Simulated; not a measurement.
**Run report: GaSiN, geometry relaxation (part 1 of 4)**

System: GaSiN (slab, 3 atoms in the cell).
Method: DFT PBE+D3(BJ), scalar-relativistic, plane waves, PAW, PAW set soft_1, spin-polarised.

The input holds or restrains some coordinates. Forces given for the steps count only the free coordinates. Figures and captions count atoms from 1; the log counts them from 0 in places.

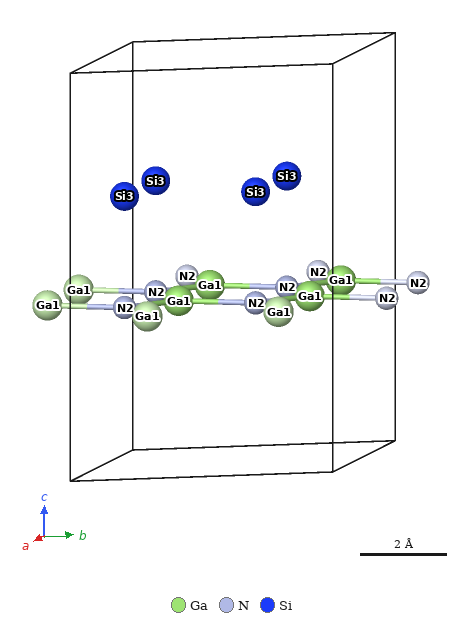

Figure 1. The structure as given in the input (ball-and-stick view of the 2 × 2 repeat of the cell, with the vacuum cut short, seen slightly off an axis; neighbours outside the cell are drawn fainter; atoms are numbered from 1 in the order of the input). An atom can appear more than once, as a periodic image.

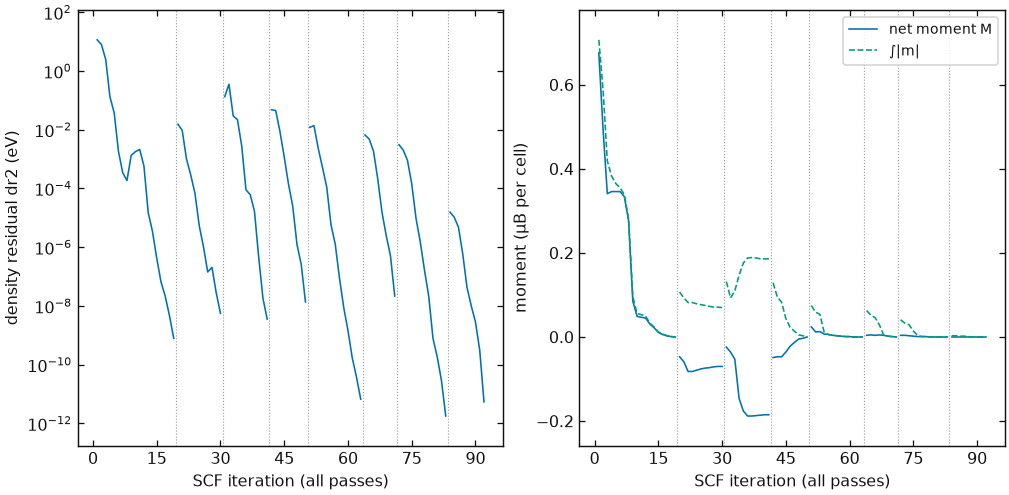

Figure 2. Convergence of the self-consistent field: density residual dr2 and magnetic moment against the SCF iteration. The dotted lines part the SCF passes of the relaxation: geometry steps, rejected trials and re-solves on a re-selected basis. The 8 passes take 8 to 19 iterations each, 92 in all. The net moment goes from 0.7 to 0.0 μB per cell, and ∫|m| falls to zero.

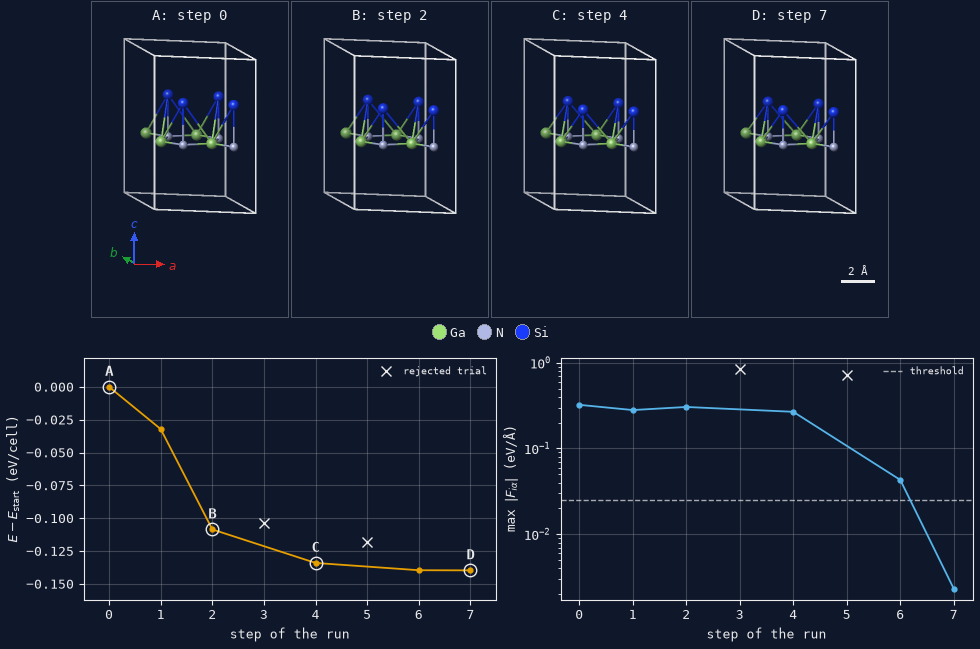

Figure 3. Frames of the restrained relaxation (ball-and-stick view of the 2 × 2 repeat of the cell, with the vacuum cut short, seen slightly off an axis) above the curves, on which the letters mark them (the first geometry is step 0 here and step 1 in the log).

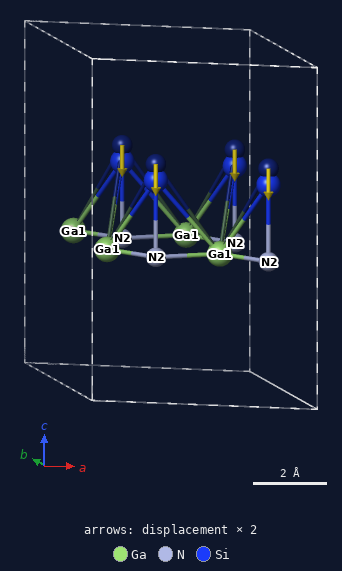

Figure 4. Start (faint) and end (solid) with the displacements as yellow arrows, magnified 2 times (ball-and-stick view of the 2 × 2 repeat of the cell, with the vacuum cut short, seen slightly off an axis). The energy falls by 0.140 eV per cell of the calculation in 7 geometry steps. The largest force component goes from 0.32 to 0.0023 eV/Å. The line search rejected the trial steps at points 3, 5 (counted from 0) and went back. The largest move is that of Si3, 0.45 Å. Ga and N stay in place. The cell doesn't change. Distances before and after: N2–Si3 2.620 → 2.167 Å, Ga1–Si3 3.208 → 2.850 Å. Among the angles that change: Si3–Ga1–Si3 60.0° → 68.5°, Ga1–Si3–Ga1 60.0° → 68.5°, Ga1–Si3–N2 35.2° → 40.5°. (Atoms are counted from 1 in the order of the input.)

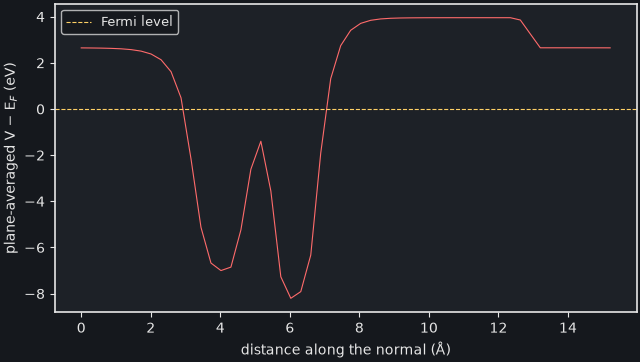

Figure 5. Plane average of the electrostatic potential energy of an electron across the cell, from the Fermi level. The vacuum level lies 3.96 eV above the Fermi level on the upper side and 2.65 eV on the lower.

The input and output of the run follow.

Input:
```yaml
crystal:
  lattice:
    - [3.2065727982, 0.0, 0.0]
    - [-1.6032863991, 2.7769735023, 0.0]
    - [0.0, 0.0, 15.5]
  atoms:
    - { symbol: Ga, position: [0.3333333333, 0.6666666667, 0.2580645161] }
    - { symbol: "N", position: [0.6666666667, 0.3333333333, 0.2580645161] }
    - { symbol: Si, position: [0.6666666667, 1.3333333333, 0.4270967742], spin: 2.0 }
basis:
  ecutwfc: 420
kpoints:
  mp_grid: { grid: [9, 9, 1] }
hamiltonian:
  xc: pbe
  pseudopotentials: { kind: paw, paw: { folder: soft_1 } }
  dispersion: d3bj
scf:
  occupations: { method: gaussian, width: 0.05 }
output:
  forces: true
  eigenvalues: true
  populations: true
magnetization:
  spin_polarized: true
relax:
  adjacent_minimum: "off"
  f_tol: 0.025
  max_steps: 16
  constraints: [{ sites: [0, 1] }, { sites: [2], fix: xy }]
efield:
  axis: 3
  dipole_correction: true
  ramp_width: 0.04
```

Command:
```bash
dft run input.yaml --threads 1 --pin off --max-ram 3072MiB --backend cpu --events-out ev --progress --plain --runs-dir out
```

Log:
```
Engine: dft, aarch64-unknown-linux-gnu
Pseudopotentials: kind: paw
Pseudopotential: Ga, paw, valence charge 13, recommended cutoff 420 eV (normal), [file]
Pseudopotential: N, paw, valence charge 5, recommended cutoff 420 eV (normal), [file]
Pseudopotential: Si, paw, valence charge 4, recommended cutoff 420 eV (normal), [file]
Functional definition: PBE
  parameter kappa = 0.804
  parameter beta = 0.06672455060314922
  exchange = pbe_x(kappa = kappa, mu = beta*pi^2/3)
  correlation = pbe_c(beta = beta)
Crystal: 3 atoms, lattice volume = 138.021 Å³
Basis set: ecut = 420 eV, 2763 PW (Γ), exchange–correlation on 48×48×216 points (8 copies of the dense FFT grid, shifted against one another)
Bands: 16, of which v1, the nominal top of the filled ones, is band 11 counted from 1 (10 counted from 0)
Symmetry: 6 space group operations
k-points: 12 of 81 (time reversal used)
Non-local potential: Ga, projectors of the file, l = 0: 2, l = 1: 2, l = 2: 3, l = 3: 1
Non-local potential: N, projectors of the file, l = 0: 2, l = 1: 2, l = 2: 1
Non-local potential: Si, projectors of the file, l = 0: 2, l = 1: 2, l = 2: 1
PAW form: soft (Blöchl's): semilocal exchange-correlation on the pseudo side does not see the compensation charge
PAW one-centre angular grid: Ga, 590 points (default); XC on 64 Gauss nodes
PAW one-centre angular grid: N, 110 points (default); XC on 64 Gauss nodes
PAW one-centre angular grid: Si, 110 points (default); XC on 64 Gauss nodes
Initial density: superposition of atomic densities (neutral atoms: chi_scale 0, normalization atom)
Starting moments: Σ|m| = 2 μB on 1 of 3 sites
Initial wavefunctions: pseudopotential atomic-orbital guess
Functional: x = pbe(κ = 0.804, μ = 0.2195149727645171), c = pbe(β = 0.06672455060314922)
```

Time and hardware: the PBE+D3(BJ) relaxation behind this (3 atoms in its input) took 63 s of wall time on one thread of Arm Neoverse V2, with a peak memory of 0.37 GiB. The host was shared, and the program was a development build.
